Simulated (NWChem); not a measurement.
**the pair CH3LiO···N2O: a chain of runs**

Aim: the energy (singlet CH3LiN2O2, B97-D/3-21G), then a single-point energy (singlet CH3LiO, B97-D/3-21G), then the energy (singlet N2O, B97-D/3-21G), then a single-point energy (singlet CH3LiO, B97-D/3-21G), then the energy (singlet N2O, B97-D/3-21G) of CH3LiN2O2 and its partners. 

The results are computed with NWChem 7.3.0.

**1. The molecule**

CH3LiN2O2: 9 atoms, total charge 0, spin state singlet. The two molecules were placed rigidly side by side, at 1 times their contact distance; the pair isn't optimised.

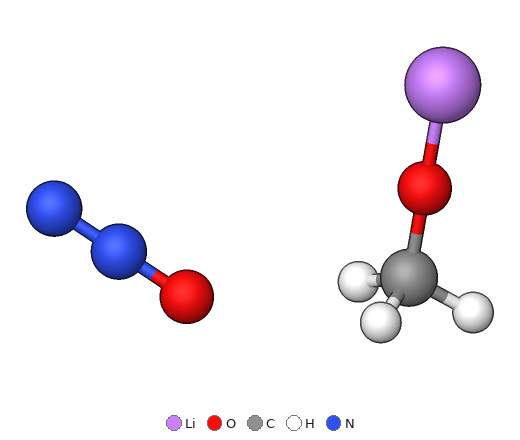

The structure, seen from a chosen angle (lithium purple, oxygen red, carbon grey, hydrogen white, nitrogen blue).

**2. The energy at B97-D/3-21G (run 1)**

The input, ch3lin2o2.nw:

```
start ch3lin2o2
memory total 2200 mb
geometry noautosym nocenter noautoz
  Li      -1.846420      -1.004750      -1.232920
  O       -0.652320      -0.355050      -0.435520
  C        0.382480       0.208150       0.255380
  H        1.021480      -0.543650       0.753680
  H        1.054680       0.800650      -0.391820
  H        0.040080       0.894650       1.051180
  N       -1.244490      -2.558340       4.379350
  N       -0.723480      -1.736780       3.828010
  O       -0.176280      -0.874020       3.248850
end
basis spherical bse
  * library 3-21G
end
dft
  xc becke97-d
  grid fine
  convergence energy 1e-08
  iterations 100
  mulliken
  print low
end
task dft
```

On the command line:

```
$ nwchem ch3lin2o2.nw > ch3lin2o2.out
```

Output:

```text
[...]
 d= 0,ls=0.0,diis     1   -305.1638233689 -4.67D+02  7.20D-02  2.42D+00     0.9
[...]
 d= 0,ls=0.5,diis    34   -305.4378877528 -7.20D-09  1.80D-06  9.77D-09    21.3
         Total DFT energy =     -305.437887757771
      One electron energy =     -738.897686314781
           Coulomb energy =      310.259233957777
    Exchange-Corr. energy =      -39.123223150005
 Nuclear repulsion energy =      162.328377906956
    Dispersion correction =       -0.004590157718
[...]
      Total Density - Mulliken Population Analysis
     ---------------------------------------------
    Atom       Charge   Shell Charges
 -----------   ------   -------------------------------------------------------
    1 Li   3     2.61   1.98  0.10  0.46  0.01  0.07
    2 O    8     8.59   1.98  0.42  2.15  1.45  2.59
    3 C    6     6.25   1.98  0.39  1.64  0.99  1.25
    4 H    1     0.85   0.49  0.36
    5 H    1     0.86   0.49  0.37
    6 H    1     0.85   0.49  0.36
    7 N    7     6.95   1.99  0.45  1.73  1.43  1.35
    8 N    7     6.64   1.98  0.47  2.01  0.83  1.35
    9 O    8     8.40   1.99  0.45  2.10  1.65  2.21
[...]
```

Wall time 23 s (1 thread of Intel Xeon Platinum 8488C (Sapphire Rapids), shared host); peak memory 0.11 GiB.

**3. CH3LiO: a single-point energy at B97-D/3-21G (run 2)**

The input, ch3lio.nw:

```
start ch3lio
memory total 2200 mb

geometry units au noautosym nocenter noautoz
  Li  -3.48922811  -1.89870232  -2.32988113
  O   -1.23270615  -0.67094726  -0.82301352
  C    0.72278245   0.39334649   0.48259826
  H    1.93031744  -1.02734961   1.42424879
  H    1.99305635   1.51300922  -0.74043249
  H    0.07574022   1.69064348   1.98644231
end

basis spherical bse
  * library 3-21G
end

dft
  xc becke97-d
  grid fine
  convergence energy 1e-08
  maxiter 100
  mulliken
  print low
end

task dft energy
```

On the command line:

```
$ nwchem ch3lio.nw > ch3lio.out
```

Output:

```text
[...]
 d= 0,ls=0.0,diis     1   -121.8227893356 -1.69D+02  8.46D-02  8.51D-01     0.4
[...]
 d= 0,ls=0.5,diis    56   -121.9332819228 -8.18D-09  3.51D-06  7.32D-09    15.8
         Total DFT energy =     -121.933281928788
      One electron energy =     -259.906588781016
           Coulomb energy =      108.025410595203
    Exchange-Corr. energy =      -16.972387326746
 Nuclear repulsion energy =       46.923074341874
    Dispersion correction =       -0.002790758103
[...]
      Total Density - Mulliken Population Analysis
     ---------------------------------------------
    Atom       Charge   Shell Charges
 -----------   ------   -------------------------------------------------------
    1 Li   3     2.60   1.98  0.10  0.46  0.01  0.06
    2 O    8     8.59   1.98  0.42  2.15  1.45  2.59
    3 C    6     6.25   1.98  0.39  1.64  0.99  1.26
    4 H    1     0.85   0.49  0.36
    5 H    1     0.85   0.49  0.36
    6 H    1     0.85   0.49  0.36
[...]
```

Run time: 17 s. Hardware: 1 thread of Intel Xeon Platinum 8488C (Sapphire Rapids), shared host; peak memory 0.11 GiB.

**4. N2O: a single-point energy at B97-D/3-21G (run 3)**

The input, struct.nw:

```
start struct
memory 2200 mb

geometry units bohr noautosym nocenter noautoz
   N   -2.35174526  -4.83456193   8.27577210
   N   -1.36717906  -3.28203854   7.23389050
   O   -0.33312092  -1.65165843   6.13943672
end

basis spherical bse
   * library 3-21G
end

dft
   xc becke97-d
   grid fine
   convergence energy 1e-08
   iterations 100
   mulliken
   print low
end

task dft energy
```

On the command line:

```
$ nwchem struct.nw > struct.out
```

Output:

```text
[...]
 d= 0,ls=0.0,diis     1   -183.3396559286 -2.45D+02  8.34D-02  1.56D+00     0.2
[...]
 d= 0,ls=0.0,diis    11   -183.5018065439 -2.80D-10  1.08D-07  1.85D-11     1.2
         Total DFT energy =     -183.501806543872
      One electron energy =     -370.678264544369
           Coulomb energy =      147.985816084632
    Exchange-Corr. energy =      -22.157036472294
 Nuclear repulsion energy =       61.347794546634
    Dispersion correction =       -0.000116158476
[...]
      Total Density - Mulliken Population Analysis
     ---------------------------------------------
    Atom       Charge   Shell Charges
 -----------   ------   -------------------------------------------------------
    1 N    7     6.94   1.99  0.45  1.73  1.43  1.34
    2 N    7     6.65   1.98  0.47  2.01  0.83  1.36
    3 O    8     8.41   1.99  0.45  2.10  1.65  2.22
[...]
```

Run time: 1.9 s. Hardware: 1 thread of Intel Xeon Platinum 8488C (Sapphire Rapids), shared host; peak memory 0.11 GiB.

**5. CH3LiO among ghost functions: the energy at B97-D/3-21G (with ghost functions) (run 4)**

The input, ch3lio.nw:

```
start ch3lio
title "CH3LiO energy"
memory total 2200 mb
geometry units au noautosym nocenter noautoz
 Li  -3.48922811  -1.89870232  -2.32988113
 O   -1.23270615  -0.67094726  -0.82301352
 C    0.72278245   0.39334649   0.48259826
 H    1.93031744  -1.02734961   1.42424879
 H    1.99305635   1.51300922  -0.74043249
 H    0.07574022   1.69064348   1.98644231
 bqN     -2.351745    -4.834562     8.275772
 bqN     -1.367179    -3.282039     7.233891
 bqO     -0.333121    -1.651658     6.139437
end
basis spherical bse
 Li library 3-21G
 O library 3-21G
 C library 3-21G
 H library 3-21G
 bqN library N 3-21G
 bqO library O 3-21G
end
dft
 xc becke97-d
 grid fine
 convergence energy 1e-08
 maxiter 100
 mulliken
 print low
end
task dft energy
```

On the command line:

```
$ nwchem ch3lio.nw > ch3lio.out
```

Output:

```text
[...]
 d= 0,ls=0.0,diis     1   -121.8230041723 -1.69D+02  4.65D-02  8.52D-01     0.8
[...]
 d= 0,ls=0.5,diis    47   -121.9334855886 -8.14D-09  1.80D-06  1.54D-08    28.8
         Total DFT energy =     -121.933485594304
      One electron energy =     -259.904018193340
           Coulomb energy =      108.022205694323
    Exchange-Corr. energy =      -16.971956679058
 Nuclear repulsion energy =       46.923074341874
    Dispersion correction =       -0.002790758103
[...]
      Total Density - Mulliken Population Analysis
     ---------------------------------------------
    Atom       Charge   Shell Charges
 -----------   ------   -------------------------------------------------------
    1 Li   3     2.60   1.98  0.10  0.46  0.01  0.06
    2 O    8     8.59   1.98  0.42  2.15  1.45  2.59
    3 C    6     6.25   1.98  0.39  1.64  0.99  1.26
    4 H    1     0.85   0.49  0.36
    5 H    1     0.85   0.49  0.36
    6 H    1     0.85   0.49  0.36
    7 X    0    -0.00   0.00  0.00  0.00 -0.00  0.00
    8 X    0     0.00  -0.00  0.00 -0.00 -0.00  0.00
    9 X    0     0.00  -0.00 -0.00 -0.00 -0.00  0.00
[...]
```

It took 30 s on 1 thread of Intel Xeon Platinum 8488C (Sapphire Rapids), shared host; peak memory 0.11 GiB.

**6. N2O among ghost functions: a single-point energy at B97-D/3-21G (with ghost functions) (run 5)**

The input, n2o.nw:

```
START n2o
memory stack 880 mb heap 220 mb global 1100 mb
GEOMETRY units atomic noautosym nocenter noautoz
  N  -2.35174526 -4.83456193  8.27577210
  N  -1.36717906 -3.28203854  7.23389050
  O  -0.33312092 -1.65165843  6.13943672
  bqLi    -3.489228    -1.898702    -2.329881
  bqO     -1.232706    -0.670947    -0.823014
  bqC      0.722782     0.393346     0.482598
  bqH      1.930317    -1.027350     1.424249
  bqH      1.993056     1.513009    -0.740432
  bqH      0.075740     1.690643     1.986442
END
BASIS spherical bse
  N library 3-21G
  O library 3-21G
  bqLi library Li 3-21G
  bqO library O 3-21G
  bqC library C 3-21G
  bqH library H 3-21G
END
DFT
  xc becke97-d
  grid fine
  convergence energy 1e-08
  iterations 100
  mulliken
  print low
END
TASK dft energy
```

On the command line:

```
$ nwchem n2o.nw > n2o.out
```

Output:

```text
[...]
 d= 0,ls=0.0,diis     1   -183.3422112146 -2.45D+02  3.75D-02  1.57D+00     1.0
[...]
 d= 0,ls=0.0,diis    10   -183.5045512636 -9.70D-09  5.35D-07  1.08D-09     6.7
         Total DFT energy =     -183.504551263568
      One electron energy =     -370.624909949900
           Coulomb energy =      147.923417122518
    Exchange-Corr. energy =      -22.150736824345
 Nuclear repulsion energy =       61.347794546634
    Dispersion correction =       -0.000116158476
[...]
      Total Density - Mulliken Population Analysis
     ---------------------------------------------
    Atom       Charge   Shell Charges
 -----------   ------   -------------------------------------------------------
    1 N    7     6.93   1.99  0.45  1.73  1.43  1.34
    2 N    7     6.64   1.98  0.47  2.01  0.83  1.35
    3 O    8     8.41   1.99  0.45  2.10  1.65  2.22
    4 X    0     0.01  -0.00 -0.00 -0.00  0.00  0.01
    5 X    0    -0.00   0.00  0.00  0.00 -0.00 -0.00
    6 X    0     0.00  -0.00  0.00 -0.00 -0.00  0.00
    7 X    0     0.00  -0.00  0.00
    8 X    0     0.00  -0.00  0.00
    9 X    0     0.00  -0.00  0.00
[...]
```

It took 7.5 s on 1 thread of Intel Xeon Platinum 8488C (Sapphire Rapids), shared host; peak memory 0.11 GiB.

**7. Summary of results**

```
                                                                                                                 quantity          value
                                                                                         run 1, B97-D/3-21G: total energy  -305.43789 Eh
                                                                                    run 1, B97-D/3-21G: dispersion energy  -12.05 kJ/mol
                                                                                                     CH3LiO: total energy  -121.93328 Eh
                                                                                                CH3LiO: dispersion energy   -7.33 kJ/mol
                                                                                                        N2O: total energy  -183.50181 Eh
                                                                                                   N2O: dispersion energy   -0.30 kJ/mol
                                                                               CH3LiO among ghost functions: total energy  -121.93349 Eh
                                                                          CH3LiO among ghost functions: dispersion energy   -7.33 kJ/mol
                                                                                  N2O among ghost functions: total energy  -183.50455 Eh
                                                                             N2O among ghost functions: dispersion energy   -0.30 kJ/mol
              interaction energy of the rigid parts CH3LiO and N2O (parts in their own basis; closest atoms 2.79 Å apart)      -0.076 eV
interaction energy of the rigid parts CH3LiO and N2O (parts in the whole basis, counterpoise; closest atoms 2.79 Å apart)       0.004 eV
```

**Reading.** The interaction energy of the rigid parts CH3LiO and N2O (parts in their own basis; closest atoms 2.79 Å apart) is −0.08 eV (−1.8 kcal/mol). Without counterpoise this holds the superposition error of the basis. The interaction energy of the rigid parts CH3LiO and N2O (parts in the whole basis, counterpoise; closest atoms 2.79 Å apart) is 0.00 eV (0.4 kJ/mol). The basis-set superposition error is 7.7 kJ/mol. It is larger than the uncorrected attraction, which is thus an artefact of the basis. Mulliken charges (CH3LiO) run from -0.59 on O2 to +0.40 on Li1. Mulliken charges (N2O) run from -0.41 on O3 to +0.35 on N2; they depend strongly on the basis.
